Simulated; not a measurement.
# Tc(0001) / 5.0 Å vacuum / Tc(0001): how fine must the k-mesh be?, part 2 of 2

A convergence test of the meshes for Tc(0001) / 5.0 Å vacuum / Tc(0001).

unnamed code; plane-wave DFT, PBE, PAW files; density and current solved under bias between two reservoirs (Landauer), atoms on ideal sites.

So far. Step 4 (Transmission mesh of span 50 Å): The biased cycles converged, and the potential of a lead differs from one period to the next by at most 69 meV, more than the few hundredths of an eV wanted.

## (5) Transmission mesh of span 90 Å

This rung takes 12×12 points for the density and 38×38 for the transmission; the ladder names a rung by the width, 90 Å, that the transmission's count times the spacing of lattice rows has to reach.

The input, input.yaml:

```yaml
crystal:
  lattice:
    - [2.74, 0.0, 0.0]
    - [-1.37, 2.3729096064, 0.0]
    - [0.0, 0.0, 67.378]
  atoms:
    - { symbol: Tc, position: [0.3333333333, 0.6666666667, 0.1038914779] }
    - { symbol: Tc, position: [0.6666666667, 0.3333333333, 0.1365282436] }
    - { symbol: Tc, position: [0.3333333333, 0.6666666667, 0.1691650094] }
    - { symbol: Tc, position: [0.6666666667, 0.3333333333, 0.2018017751] }
    - { symbol: Tc, position: [0.3333333333, 0.6666666667, 0.2344385408] }
    - { symbol: Tc, position: [0.6666666667, 0.3333333333, 0.2670753065] }
    - { symbol: Tc, position: [0.3333333333, 0.6666666667, 0.2997120722] }
    - { symbol: Tc, position: [0.6666666667, 0.3333333333, 0.3323488379] }
    - { symbol: Tc, position: [0.3333333333, 0.6666666667, 0.3649856036] }
    - { symbol: Tc, position: [0.6666666667, 0.3333333333, 0.3976223693] }
    - { symbol: Tc, position: [0.3333333333, 0.6666666667, 0.430259135] }
    - { symbol: Tc, position: [0.6666666667, 0.3333333333, 0.4628959007] }
    - { symbol: Tc, position: [0.6666666667, 0.3333333333, 0.5371040993] }
    - { symbol: Tc, position: [0.3333333333, 0.6666666667, 0.569740865] }
    - { symbol: Tc, position: [0.6666666667, 0.3333333333, 0.6023776307] }
    - { symbol: Tc, position: [0.3333333333, 0.6666666667, 0.6350143964] }
    - { symbol: Tc, position: [0.6666666667, 0.3333333333, 0.6676511621] }
    - { symbol: Tc, position: [0.3333333333, 0.6666666667, 0.7002879278] }
    - { symbol: Tc, position: [0.6666666667, 0.3333333333, 0.7329246935] }
    - { symbol: Tc, position: [0.3333333333, 0.6666666667, 0.7655614592] }
    - { symbol: Tc, position: [0.6666666667, 0.3333333333, 0.7981982249] }
    - { symbol: Tc, position: [0.3333333333, 0.6666666667, 0.8308349906] }
    - { symbol: Tc, position: [0.6666666667, 0.3333333333, 0.8634717564] }
    - { symbol: Tc, position: [0.3333333333, 0.6666666667, 0.8961085221] }
kpoints:
  mp_grid: { grid: [12, 12, 1] }
hamiltonian:
  xc: pbe
scf:
  occupations: { method: fermi_dirac, width: 0.1 }
  max_iter: 80
output:
  current_voltage:
    leads: [[5, 7], [17, 19]]
    bias: [0.5]
    kmesh: [38, 38]
    de: 0.036
    electrode_ends: [11, 12]
  write_potential: true
  write_density: true
  volumetric_format: npy
```

The run is started by

```bash
$ dft run input.yaml --threads 4 --pin off --max-ram 15360MiB --backend cpu --events-out ev --progress --plain --runs-dir out
```

Numbers of over 12 decimals in the logs are rounded to 6 here.

The program printed:

```text
[...]
Crystal: 24 atoms, lattice volume = 438.076 Å³
Basis set: ecut = 500 eV, 10793 PW (Γ)
Bands: 216, of which v1, the nominal top of the filled ones, is band 180 counted from 1 (179 counted from 0)
Symmetry: 12 space group operations
[...]
k-points: 19 of 144 (time reversal used)
[...]
SCF iter   1: F=—  HF=-129558.274468 eV  |F-HF|=—  |Δ(HF+E_count)|=         —  Δρ=6.06e-2  dr2=4.33e2  ethr=3.10e-3  ⟨swp⟩=7.2  Hψ=16568  notcnv=0  defer=2
[...]
SCF iter  10: F=-129549.358216 eV  HF=-129549.358216 eV  |F-HF|=1.16e-8  |Δ(HF+E_count)|=   9.84e-9  Δρ=1.46e-6  dr2=1.88e-8  ethr=2.78e-11  ⟨swp⟩=6.7  Hψ=11837  notcnv=0
SCF 1 converged in 10 iterations: F = -129549.358216 eV  dr2 = 1.88e-8
[...]
bias +0 V, iteration  1: dr2 1.86e-1 eV, mean Fermi level 16.5806 eV
bias +0 V, iteration  2: dr2 5.90e-4 eV, mean Fermi level 16.5820 eV
bias +0 V, iteration  3: dr2 7.16e-5 eV, mean Fermi level 16.5821 eV
bias +0 V, iteration  4: dr2 2.47e-6 eV, mean Fermi level 16.5822 eV
bias +0 V, iteration  5: dr2 1.05e-7 eV, mean Fermi level 16.5822 eV
bias +0 V, iteration  6: dr2 1.38e-8 eV, mean Fermi level 16.5822 eV
bias +0.5 V, iteration  1: dr2 9.21e2 eV, mean Fermi level 16.5976 eV
bias +0.5 V, iteration  2: dr2 4.55e1 eV, mean Fermi level 16.5803 eV
bias +0.5 V, iteration  3: dr2 2.76e-1 eV, mean Fermi level 16.5835 eV
bias +0.5 V, iteration  4: dr2 4.20e-4 eV, mean Fermi level 16.5834 eV
bias +0.5 V, iteration  5: dr2 1.25e-5 eV, mean Fermi level 16.5836 eV
bias +0.5 V, iteration  6: dr2 6.33e-6 eV, mean Fermi level 16.5836 eV
bias +0.5 V, iteration  7: dr2 9.62e-7 eV, mean Fermi level 16.5837 eV
bias +0.5 V, iteration  8: dr2 1.31e-8 eV, mean Fermi level 16.5837 eV
transmission: 616 of 6160 steps passed
transmission: 1232 of 6160 steps passed
[...]
transmission: 6160 of 6160 steps passed
[...]
SCF converged after 10 iterations
Free energy (F): -129549.358216 eV
[...]
Internal energy: -129548.486330 eV  (E = F + TS)
E sigma→0 (E₀):  -129548.922273 eV
Entropy (-TS):   -0.871886 eV (-36.329 meV/atom)
Fermi energy:    16.575799 eV
[...]
--- Band table (eV; the first three rows and the last of 19) ---
  k-point 0: bands = [... 176 lower, 15.6127, 15.6127, 15.6127, 15.6127, 15.7023, 15.7023, 15.7023, 15.7023, ... 32 higher]
  k-point 1: bands = [... 176 lower, 15.5609, 15.5856, 15.6848, 15.6849, 15.8089, 15.8090, 15.8658, 15.9077, ... 32 higher]
  k-point 2: bands = [... 176 lower, 15.8268, 15.8268, 15.8517, 15.8518, 15.9135, 15.9657, 16.0130, 16.0348, ... 32 higher]
  k-point 18: bands = [... 176 lower, 16.4412, 16.4412, 16.5014, 16.5014, 16.5794, 16.5804, 16.9433, 16.9459, ... 32 higher]
--- Current–voltage curve ---
[...]
electrodes : end at 31.19 and 36.19 Å
  density    : 354 bands, filled at a thermal energy of 1.000e-1 eV; current at 300 K
[...]
At 0 V the conductance is 1.0291e-5 S, 1.5828e14 S/m².
```

Elapsed: 26 min, on 4 threads of Arm Neoverse V1, shared host; peak memory 5.8 GiB; 87 min of CPU time.

Numbers from this step:

| Quantity | Value |
| --- | --- |
| free energy | -129549.3582 eV |
| energy at zero smearing | -129548.9223 eV |
| Fermi energy | 16.58 eV |
| conductance at 0 V | 1.58e14 S/m² |
| conductance at 0 V per cell | 0.1328 G₀ |
| current at 0.5 V | 2.89e-6 A |
| voltage drop at 0.5 V | 0.4488 V |
| I/V at the lowest positive bias, per cell | 0.07466 G₀ |

Cell area 6.502 Å². Current through one cell, I against bias:

```
bias (V)  current through one cell, I (μA)
   0.000                                 0
   0.500                              2.89
```

Curves for up to five of the biases; the window between the two Fermi levels is ±V/2. Transmission per spin, zone mean against energy, zero at the mean Fermi level; read off at these points:

```
energy (eV)     0 V   0.5 V
     -0.540       -  0.0739
     -0.468       -  0.0626
     -0.396       -  0.0735
     -0.360       -  0.0715
     -0.288   0.113  0.0788
     -0.216   0.123   0.108
     -0.144  0.0953  0.0865
     -0.108   0.104  0.0626
     -0.036   0.132  0.0548
      0.000   0.134  0.0653
      0.036   0.131  0.0590
      0.108   0.133  0.0641
      0.144   0.142  0.0737
      0.216   0.127  0.0932
      0.252   0.134   0.101
      0.288   0.130  0.0893
      0.360       -   0.104
      0.396       -  0.0867
      0.468       -  0.0874
      0.540       -  0.0986
```

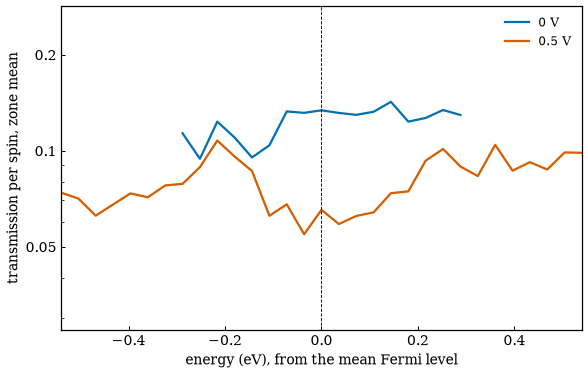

Transmission per spin, zone mean against energy.

Table of open channels of the leads at 0 V, zone mean by energy, zero at the Fermi level:

```
energy (eV)  channels left  channels right
     -0.288           1.58            1.58
     -0.252           1.54            1.54
     -0.216           1.58            1.58
     -0.180           1.54            1.54
     -0.144           1.49            1.49
     -0.108            1.5             1.5
     -0.072           1.49            1.49
     -0.036           1.48            1.48
      0.000           1.50            1.50
      0.036           1.49            1.49
      0.072           1.46            1.46
      0.108           1.46            1.46
      0.144           1.44            1.44
      0.180           1.45            1.45
      0.216           1.40            1.40
      0.252           1.40            1.40
      0.288           1.44            1.44
```

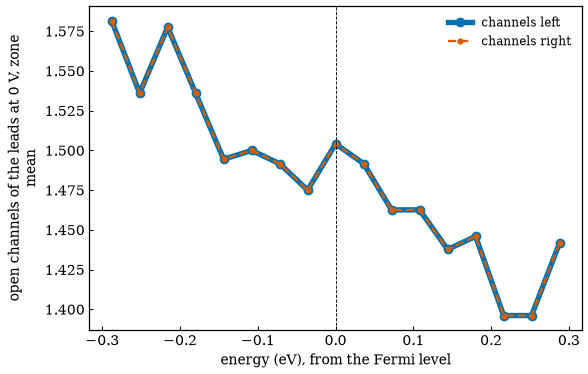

Open channels of the leads at 0 V, zone mean, plotted against energy.

Hartree potential energy less that at 0 V, planar mean, 0.5 V against z:

```
z (Å)  Hartree potential energy less that at 0 V, planar mean, 0.5 V (eV)
    5                                                               0.236
   10                                                               0.251
   15                                                               0.246
   20                                                               0.236
   25                                                               0.220
   30                                                               0.205
   35                                                              -0.165
   40                                                              -0.215
   45                                                              -0.230
   50                                                              -0.238
   55                                                              -0.247
   60                                                              -0.248
   65                                                              -0.117
```

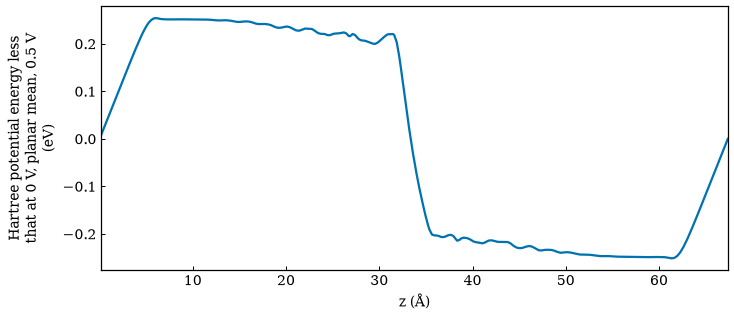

Hartree potential energy less that at 0 V, planar mean, 0.5 V against z.

The conductance at 0 V is 1.6e14 S/m², 14 % over the 1.4e14 S/m² of the last finished run.

## (6) Current against the setting

This step: plane-wave DFT, PBE, PAW files; density and current solved under bias between two reservoirs (Landauer), atoms on ideal sites; current against the mesh across the current.

Current at 0.5 V against span of the transmission's mesh:

```
span of the transmission's mesh (Å)  current at 0.5 V (μA)
                               12.0                   2.74
                               25.0                   3.13
                               50.0                   2.95
                               90.0                   2.89
```

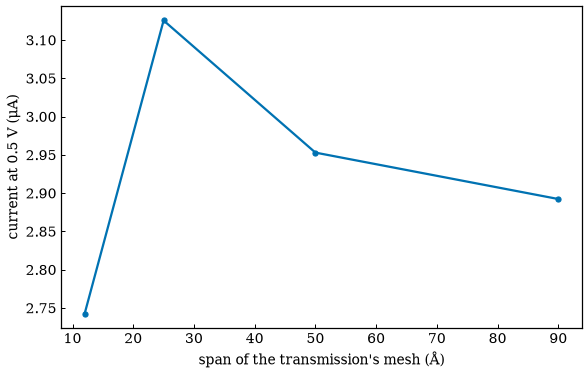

Current at 0.5 V, plotted against span of the transmission's mesh.

Table of conductance at 0 V by span of the transmission's mesh:

```
span of the transmission's mesh (Å)  conductance at 0 V (S/m²)
                               12.0                     1.7e14
                               25.0                     1.3e14
                               50.0                     1.4e14
                               90.0                     1.6e14
```

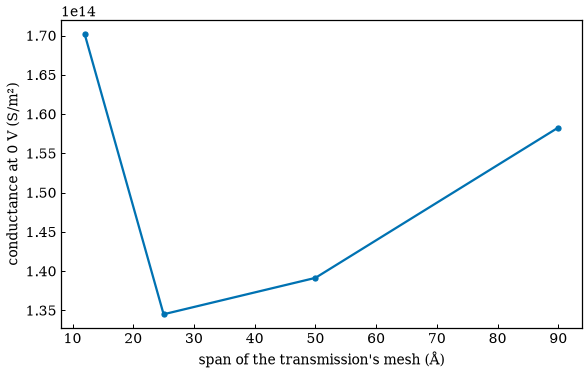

Conductance at 0 V, plotted against span of the transmission's mesh.

## (7) What came out

| Quantity | Value |
| --- | --- |
| current at 0.5 V, least span asked of the mesh across the current 50 Å | 2.953 µA |
| current at 0.5 V, least span asked of the mesh across the current 90 Å | 2.892 µA |

Over the ladder the current at 0.5 V spans 14 %. Against the dearest finished run (26 min), the cheapest (4 min) is 5.2 % off in the current and the next-dearest (12 min) 2.1 %. The dearest run is a reference, not a converged limit. Both meshes change along the ladder, but the two middle rungs share the density's mesh: between them the current moves by 5.5 %, the effect of the transmission's mesh alone. On every other k-point the current of the dearest run differs by up to 5.8 % (at 0.5 V), a sign, though no proof, that the mesh serves. The drop across the junction at 0.5 V runs from 0.449 to 0.462 V, and the leads' misfit from 33 to 69 meV.

[Logs are printed without paths, hosts, clocks, repeated set-up lines and the standing remarks that a program may print on its own settings, such as how far it seeks lower states.]

[Hosts, paths, dates, database ids (printed as entryN), source tags and the programs' standing remarks are cut or masked in the printed files.]
